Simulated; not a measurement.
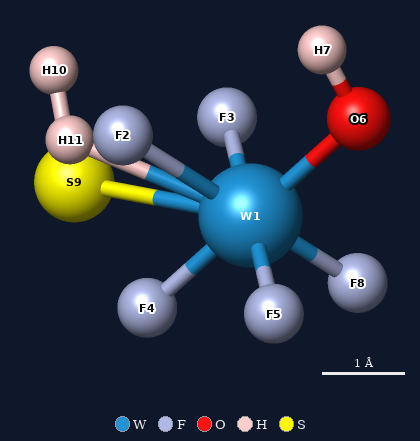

**Figure 1.** The starting structure (ball-and-stick view, seen at a tilt; atoms are numbered from 1 in the order of the input). Sticks mark near contacts. Bond lengths as drawn: F–W 1.85 to 2.20 Å, H–O 1.01 Å, H–S 1.40 Å, H–W 2.41 Å, O–W 1.94 Å and S–W 2.72 Å.

## Geometry relaxation, with input and output: WH3SOF5 (part 1 of 2)

- system: WH3SOF5
- method: RHF/def2-SVP

The input holds or restrains some coordinates. It belongs to a series of runs on one base structure; here: pulled along the bonds that form and break, towards end A. Figures and captions count atoms from 1; the log counts them from 0 in places.

Input file
```yaml
crystal:
  periodic: [false, false, false]
  atoms:
    - { symbol: W, position_ang: [0.0, 0.0, 0.0] }
    - { symbol: F, position_ang: [0.0, 0.0, 2.2] }
    - { symbol: F, position_ang: [1.85, 0.0, 0.0] }
    - { symbol: F, position_ang: [0.0, 1.85, 0.0] }
    - { symbol: F, position_ang: [-1.85, 0.0, 0.0] }
    - { symbol: O, position_ang: [0.0, -1.94, 0.0] }
    - { symbol: H, position_ang: [0.3816, -2.2771, 0.8723] }
    - { symbol: F, position_ang: [0.0, 0.0, -1.85] }
    - { symbol: S, position_ang: [1.7875, 1.8621, 0.8577] }
    - { symbol: H, position_ang: [2.8002, 1.2341, 1.5926] }
    - { symbol: H, position_ang: [0.8719, 0.9082, 2.0512] }
basis:
  gaussian: { orbitals: def2-SVP }
hamiltonian:
  xc: hf
relax:
  f_tol: 0.15
  max_steps: 25
  restrain:
    - { distance: [0, 8], at: 3.62, k: 30.0 }
    - { distance: [10, 1], at: 2.12, k: 30.0 }
    - { distance: [0, 1], at: 1.85, k: 30.0 }
    - { distance: [10, 8], at: 1.4, k: 30.0 }
output:
  orbitals: {}
```

Hardware: 4 threads of Arm Neoverse V1, 24 GiB of memory available, shared host.

Launch command:
```bash
dft run input.yaml --threads 4 --pin off --max-ram 5120MiB --backend cpu --events-out ev --progress --plain --runs-dir out
```

The program's output
```
The last accepted step is kept in [file] (removed where the run ends without a failure and the disk answers)
Engine: dft, aarch64-unknown-linux-gnu
Functional definition: HF
  exchange = exact_x
  correlation = 0
1522 factors; integrals over basis functions are off by at most 3.7e-4 eV
mean field evaluation 1: about -28203.1904 eV, gradient 8.4e1 eV
mean field evaluation 2: about -28203.5256 eV, gradient 8.5e1 eV
mean field evaluation 4: about -28216.2533 eV, gradient 2.5e1 eV
mean field evaluation 8: about -28218.0954 eV, gradient 2.0e0 eV
mean field evaluation 16: about -28218.2224 eV, gradient 1.8e-1 eV
mean field evaluation 32: about -28215.4763 eV, gradient 1.5e0 eV
mean field evaluation 64: about -28216.3031 eV, gradient 7.6e0 eV
mean field evaluation 96: about -28218.2212 eV, gradient 3.0e-1 eV
mean field -28218.22350013 eV, -1037.0005866311 hartree, gradient 2.5e-5 eV, S^2 0.000000; 1 other end points of the search recorded, 0 dependent functions left out
the calculation of the forces begins
reference -28218.22350013 eV, -1037.0005866311 hartree; 43, 43 occupied and 106, 106 virtual orbitals, 1522 factors
relax step   1: F+E_penalty+E_count = -28218.22350013 eV  Δ(F+E_penalty+E_count) = +0.000e0 eV  max|allowed force component| = 7.612e0 eV/Å  E_restraint = 27.06321077 eV  max|allowed force component, restraints' pulls added| = 2.475e1 eV/Å  Δτ_max = 0.0000 Å  (182 SCF iters, accepted)
  distance W 0 - S 8 = 2.7200 Å
  distance H 10 - F 1 = 1.2677 Å
  distance W 0 - F 1 = 2.2000 Å
  distance H 10 - S 8 = 1.7812 Å
these checks for a lower state are left out or cut short: starts, cluster_reference, orbital_swaps, neighbouring_geometries, increment
1522 factors; integrals over basis functions are off by at most 4.9e-4 eV
mean field -28220.84098989 eV, -1037.0967776052 hartree, gradient 5.1e-5 eV, S^2 0.000000; 0 other end points of the search recorded, 0 dependent functions left out
[... from here on the field's lines of each further geometry are left out, up to the last ...]
relax step   2: F+E_penalty+E_count = -28220.84098989 eV  Δ(F+E_penalty+E_count) = -2.617e0 eV  max|allowed force component| = 6.855e0 eV/Å  E_restraint = 12.25627277 eV  max|allowed force component, restraints' pulls added| = 1.992e1 eV/Å  Δτ_max = 0.1949 Å  (70 SCF iters, accepted)
relax step   3: F+E_penalty+E_count = -28223.24170138 eV  Δ(F+E_penalty+E_count) = -2.401e0 eV  max|allowed force component| = 5.065e0 eV/Å  E_restraint = 3.80057982 eV  max|allowed force component, restraints' pulls added| = 9.670e0 eV/Å  Δτ_max = 0.1949 Å  (54 SCF iters, accepted)
relax step   4: F+E_penalty+E_count = -28224.88824994 eV  Δ(F+E_penalty+E_count) = -1.647e0 eV  max|allowed force component| = 4.165e0 eV/Å  E_restraint = 0.56564263 eV  max|allowed force component, restraints' pulls added| = 4.309e0 eV/Å  Δτ_max = 0.1949 Å  (46 SCF iters, accepted)
relax step   5: F+E_penalty+E_count = -28225.95483982 eV  Δ(F+E_penalty+E_count) = -1.067e0 eV  max|allowed force component| = 1.496e0 eV/Å  E_restraint = 0.01108875 eV  max|allowed force component, restraints' pulls added| = 1.235e0 eV/Å  Δτ_max = 0.1948 Å  (46 SCF iters, accepted)
relax step   6: F+E_penalty+E_count = -28226.37158246 eV  Δ(F+E_penalty+E_count) = -4.167e-1 eV  max|allowed force component| = 8.974e-1 eV/Å  E_restraint = 0.07353726 eV  max|allowed force component, restraints' pulls added| = 1.041e0 eV/Å  Δτ_max = 0.1943 Å  (43 SCF iters, accepted)
relax step   7: F+E_penalty+E_count = -28226.48911118 eV  Δ(F+E_penalty+E_count) = -1.175e-1 eV  max|allowed force component| = 1.075e0 eV/Å  E_restraint = 0.05047421 eV  max|allowed force component, restraints' pulls added| = 6.393e-1 eV/Å  Δτ_max = 0.2000 Å  (43 SCF iters, accepted)
relax step   8: F+E_penalty+E_count = -28226.57467543 eV  Δ(F+E_penalty+E_count) = -8.556e-2 eV  max|allowed force component| = 1.122e0 eV/Å  E_restraint = 0.03296041 eV  max|allowed force component, restraints' pulls added| = 4.045e-1 eV/Å  Δτ_max = 0.2000 Å  (43 SCF iters, accepted)
relax step   9: F+E_penalty+E_count = -28226.62371904 eV  Δ(F+E_penalty+E_count) = -4.904e-2 eV  max|allowed force component| = 1.073e0 eV/Å  E_restraint = 0.02918765 eV  max|allowed force component, restraints' pulls added| = 2.845e-1 eV/Å  Δτ_max = 0.2000 Å  (42 SCF iters, accepted)
relax step  10: F+E_penalty+E_count = -28226.58661617 eV  Δ(F+E_penalty+E_count) = +3.710e-2 eV  max|allowed force component| = 2.140e0 eV/Å  E_restraint = 0.02820150 eV  max|allowed force component, restraints' pulls added| = 2.140e0 eV/Å  Δτ_max = 0.1933 Å  (41 SCF iters, rejected (line search))
relax step  11: F+E_penalty+E_count = -28226.63570935 eV  Δ(F+E_penalty+E_count) = -1.199e-2 eV  max|allowed force component| = 1.049e0 eV/Å  E_restraint = 0.02928381 eV  max|allowed force component, restraints' pulls added| = 1.663e-1 eV/Å  Δτ_max = 0.0966 Å  (41 SCF iters, accepted)
relax step  12: F+E_penalty+E_count = -28226.64361967 eV  Δ(F+E_penalty+E_count) = -7.910e-3 eV  max|allowed force component| = 1.096e0 eV/Å  E_restraint = 0.02884259 eV  max|allowed force component, restraints' pulls added| = 2.990e-1 eV/Å  Δτ_max = 0.0969 Å  (41 SCF iters, accepted)
relax step  13: F+E_penalty+E_count = -28226.65512622 eV  Δ(F+E_penalty+E_count) = -1.151e-2 eV  max|allowed force component| = 1.044e0 eV/Å  E_restraint = 0.02913188 eV  max|allowed force component, restraints' pulls added| = 9.438e-2 eV/Å  Δτ_max = 0.1500 Å  (42 SCF iters, accepted)
relax step  14: F+E_penalty+E_count = -28226.64818377 eV  Δ(F+E_penalty+E_count) = +6.942e-3 eV  max|allowed force component| = 1.290e0 eV/Å  E_restraint = 0.03052933 eV  max|allowed force component, restraints' pulls added| = 1.086e0 eV/Å  Δτ_max = 0.1913 Å  (40 SCF iters, rejected (line search))
relax step  15: F+E_penalty+E_count = -28226.65942764 eV  Δ(F+E_penalty+E_count) = -4.301e-3 eV  max|allowed force component| = 1.062e0 eV/Å  E_restraint = 0.02923292 eV  max|allowed force component, restraints' pulls added| = 1.386e-1 eV/Å  Δτ_max = 0.0939 Å  (41 SCF iters, accepted)
relax step  16: F+E_penalty+E_count = -28226.66190192 eV  Δ(F+E_penalty+E_count) = -2.474e-3 eV  max|allowed force component| = 1.150e0 eV/Å  E_restraint = 0.02998325 eV  max|allowed force component, restraints' pulls added| = 2.506e-1 eV/Å  Δτ_max = 0.0995 Å  (42 SCF iters, accepted)
relax step  17: F+E_penalty+E_count = -28226.66275093 eV  Δ(F+E_penalty+E_count) = -8.490e-4 eV  max|allowed force component| = 1.076e0 eV/Å  E_restraint = 0.02973223 eV  max|allowed force component, restraints' pulls added| = 1.839e-1 eV/Å  Δτ_max = 0.0664 Å  (41 SCF iters, accepted)
the calculation of the forces begins
reference -28226.66447879 eV, -1037.3107868750 hartree; 43, 43 occupied and 106, 106 virtual orbitals, 1524 factors
relax step  18: F+E_penalty+E_count = -28226.66447879 eV  Δ(F+E_penalty+E_count) = -1.728e-3 eV  max|allowed force component| = 9.987e-1 eV/Å  E_restraint = 0.02973647 eV  max|allowed force component, restraints' pulls added| = 8.866e-2 eV/Å  Δτ_max = 0.0387 Å  (41 SCF iters, accepted)
  distance W 0 - S 8 = 3.6481 Å
  distance H 10 - F 1 = 2.1292 Å
  distance W 0 - F 1 = 1.8455 Å
  distance H 10 - S 8 = 1.3670 Å
1524 factors; integrals over basis functions are off by at most 6.6e-4 eV
mean field evaluation 288: about -28226.6645 eV, gradient 3.1e-4 eV
```

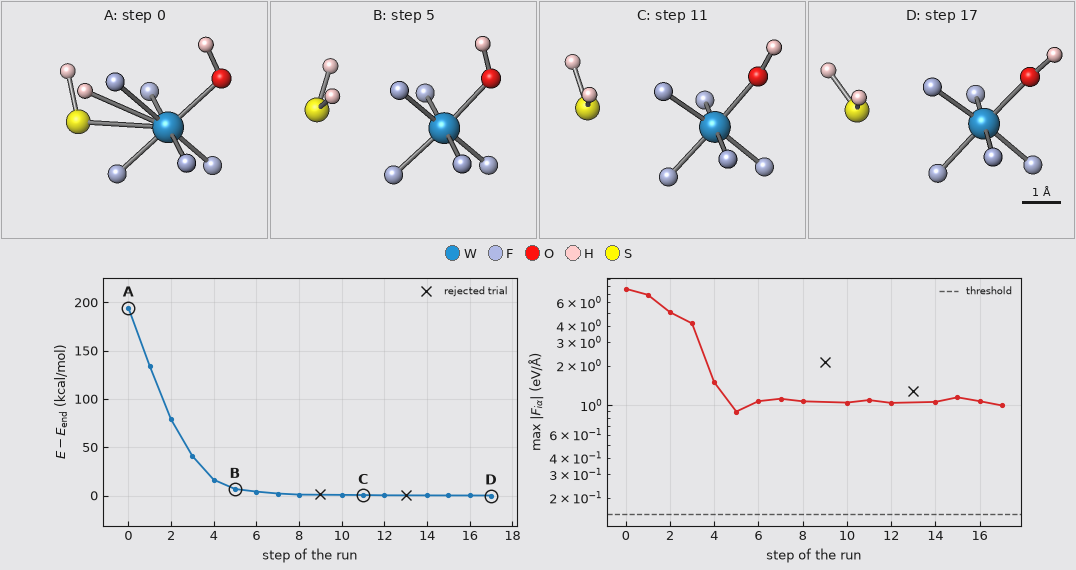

**Figure 2.** Frames of the restrained relaxation (ball-and-stick view, seen at a tilt) above the curves, on which the letters mark them (the first geometry is step 0 here and step 1 in the log).

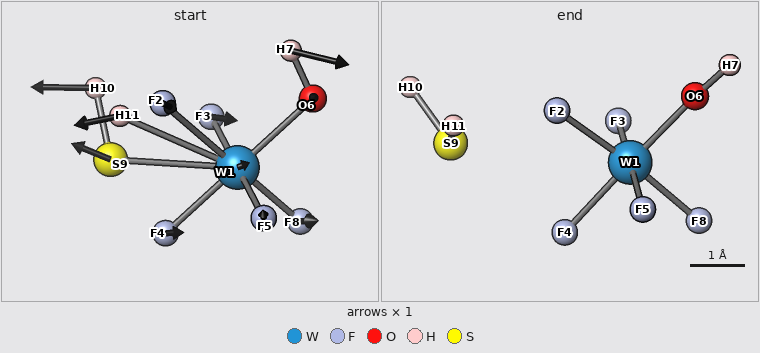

**Figure 3.** Before (left) and after (right) the restrained relaxation, at one scale (ball-and-stick view, seen at a tilt). The black arrows give the displacements, at true length. The largest move after the best rigid fit is that of H10, 1.22 Å. Largest moves by element: H 1.22 Å, S 0.81 Å, F 0.52 Å, W 0.26 Å, O 0.17 Å. Among the contacts that change: W1–H11 2.407 → 3.374 Å, W1–S9 2.720 → 3.648 Å, S9–H11 1.781 → 1.367 Å, W1–F2 2.200 → 1.845 Å. New bonds form: S9–H11 (1.78 → 1.37 Å). Bonds break: W1–S9 (2.72 → 3.65 Å). Among the angles that change: W1–O6–H7 109.5° → 172.1°, F2–W1–F8 180.0° → 175.3°, F4–W1–F5 90.0° → 86.3°. The energy falls by 194.7 kcal/mol in 17 geometry steps. The largest force component goes from 7.6 to 1 eV/Å. The line search rejected the trial steps at points 9, 13 (counted from 0) and went back. (Atoms are counted from 1 in the order of the input.)

```
mean field -28226.66447879 eV, -1037.3107868750 hartree, gradient 2.5e-5 eV, S^2 0.000000; 1 other end points of the search recorded, 0 dependent functions left out
the calculation of the forces begins
reference -28226.66447879 eV, -1037.3107868750 hartree; 43, 43 occupied and 106, 106 virtual orbitals, 1524 factors
Total energy: -28226.66447879 eV, -1037.3107868750 hartree
Atom 0 at    -0.051608    -0.238131    -0.070681 Å, force    -0.488279    -0.459908    -0.226664 eV/Å
Atom 1 at     0.214433    -0.027254     1.743293 Å, force    -0.164765    -0.241747    -0.203932 eV/Å
Atom 2 at     1.732905    -0.306072    -0.442291 Å, force     0.014207    -0.002280    -0.003207 eV/Å
Atom 3 at    -0.063910     1.588389    -0.231444 Å, force    -0.000633    -0.005006     0.004926 eV/Å
Atom 4 at    -1.865811    -0.107220     0.216823 Å, force    -0.013025     0.002234     0.008319 eV/Å
Atom 5 at    -0.140225    -2.026322     0.105388 Å, force    -0.003650    -0.074862     0.013535 eV/Å
Atom 6 at    -0.315108    -2.948623     0.216633 Å, force    -0.001595    -0.002565    -0.003046 eV/Å
Atom 7 at    -0.394528    -0.320645    -1.871245 Å, force     0.001029    -0.001013    -0.006757 eV/Å
Atom 8 at     2.202712     2.200956     1.438526 Å, force    -0.144148     0.207527     0.998672 eV/Å
Atom 9 at     3.230488     2.110278     2.285860 Å, force    -0.000846     0.001509     0.000151 eV/Å
Atom 10 at     1.291851     1.711944     2.332937 Å, force     0.801704     0.576111    -0.581998 eV/Å
Dipole moment:     0.030604    -0.965042     0.339248 e Å
```

Trajectory as extended XYZ (Å, eV, eV/Å), 18 frames, from step=1 to step=18
```
11
Properties=species:S:1:pos:R:3:forces:R:3 step=1 energy=-28218.22350
W     0.0000    0.0000    0.0000   -1.5646  -3.7732   0.2757
F     0.0000    0.0000    2.2000    1.1718   0.8623  -1.5902
F     1.8500    0.0000    0.0000    2.4068  -5.5856  -3.1997
F     0.0000    1.8500    0.0000   -5.3060   2.8480  -3.3973
F    -1.8500    0.0000    0.0000    0.5858   0.5680   0.5422
O     0.0000   -1.9400    0.0000    1.6548   1.7001   3.3390
H     0.3816   -2.2771    0.8723   -1.1686   0.2613  -2.4543
F     0.0000    0.0000   -1.8500    0.2835   0.3820   0.9863
S     1.7875    1.8621    0.8577    2.8907   1.6637   7.6124
H     2.8002    1.2341    1.5926   -0.1860   0.7597  -1.1736
H     0.8719    0.9082    2.0512   -0.7682   0.3136  -0.9405
11
Properties=species:S:1:pos:R:3:forces:R:3 step=2 energy=-28220.84099
W    -0.0852   -0.1041    0.0142    4.3428   2.9667  -0.1759
F    -0.0722   -0.0795    2.1161   -0.9553  -1.3714  -3.6456
F     1.8448   -0.0362   -0.0195   -2.9264  -4.2100  -1.8230
F    -0.0274    1.8451   -0.0187   -3.7960  -2.5714  -1.6003
F    -1.8710    0.0023    0.0060   -0.7619  -0.1079   0.0918
O     0.0074   -1.9444    0.0193    0.3227   1.0151   1.9200
H     0.3761   -2.2803    0.8620   -0.4191  -0.4268  -1.0956
F     0.0005    0.0013   -1.8376   -0.4967  -0.4783   2.0534
S     1.8668    1.9648    1.0031    1.3892   0.8699   6.8554
H     2.8200    1.2330    1.5956    0.8712   0.7145  -0.1809
H     0.9814    1.0352    1.9833    2.4295   3.5996  -2.3993
11
Properties=species:S:1:pos:R:3:forces:R:3 step=3 energy=-28223.24170
W    -0.1239   -0.1530    0.0175    5.0646   4.9940  -0.2270
F    -0.1601   -0.1791    2.0180   -0.2066  -0.5188  -3.5486
F     1.8016   -0.0720   -0.0305   -3.0169  -2.3080  -0.5493
F    -0.0573    1.8057   -0.0237   -2.3567  -3.1441  -0.5179
F    -1.8789   -0.0026    0.0035   -2.2000  -0.2083  -0.1205
O     0.0041   -1.9378    0.0341    0.0046  -0.8510   1.2449
H     0.3747   -2.2872    0.8553   -0.1417  -0.6981  -0.5964
F    -0.0095   -0.0089   -1.8169   -0.6523  -0.6952   1.3402
S     1.9458    2.0548    1.1244    0.2146   0.5808   4.2871
H     2.8391    1.2380    1.6012    1.7658   0.0442   0.2200
H     1.1056    1.1793    1.9410    1.5246   2.8046  -1.5324
11
Properties=species:S:1:pos:R:3:forces:R:3 step=4 energy=-28224.88825
W    -0.1535   -0.1728   -0.0046    3.9070   4.1646  -0.5295
F    -0.1954   -0.2259    1.8928    0.0995   0.0506  -1.4684
F     1.7431   -0.0976   -0.0254   -2.0000  -1.0737  -0.0166
F    -0.0929    1.7478   -0.0205   -1.2582  -2.3882   0.0076
F    -1.9179   -0.0123   -0.0052   -2.0592  -0.2930  -0.2343
O    -0.0048   -1.9589    0.0501   -0.1847  -0.9530   0.5558
H     0.3771   -2.3121    0.8517   -0.0084  -0.7998  -0.2350
F    -0.0297   -0.0303   -1.8140   -0.6015  -0.6603   0.1040
S     2.0407    2.1618    1.2568   -0.1436   0.0677   2.4681
H     2.8920    1.2377    1.6063    1.5756  -0.0670   0.0159
H     1.1826    1.2997    1.9359    0.6737   1.9521  -0.6678
```

Run time: the run behind this (11 atoms in its input) took 45 s of wall time on 4 threads of Arm Neoverse V1. The machine was shared, and the program was a development build.
